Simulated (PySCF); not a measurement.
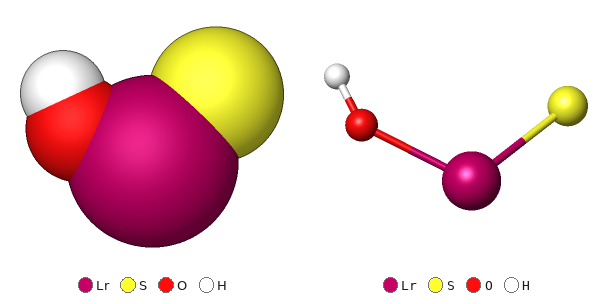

Both panels show the same species.

The species is neutral and a spin singlet. Computed geometry: PBE/RSC97/def2-SVP with core potentials optimisation.

Give the formula.

Answer. HLrOS, 4 atoms: 1 hydrogen, 1 lawrencium, 1 oxygen and 1 sulfur.

What is the point group of this geometry?

Answer. Cs.

How many bonds of each kind are drawn?

Answer. 1 Lr–S, 1 Lr–O, 1 O–H. Sticks follow a distance rule.

How many sets of symmetry-equivalent atoms are there?

Answer. 4: 1 Lr, 1 S, 1 O, 1 H.

The search tried a few shapes and spins; others may lie lower.

Run time: the calculation behind this (4 atoms in its input) needed 3.1 min (wall time) on 2 threads of AMD EPYC 7R43 (Zen 3). The host was shared, so the time is rough.
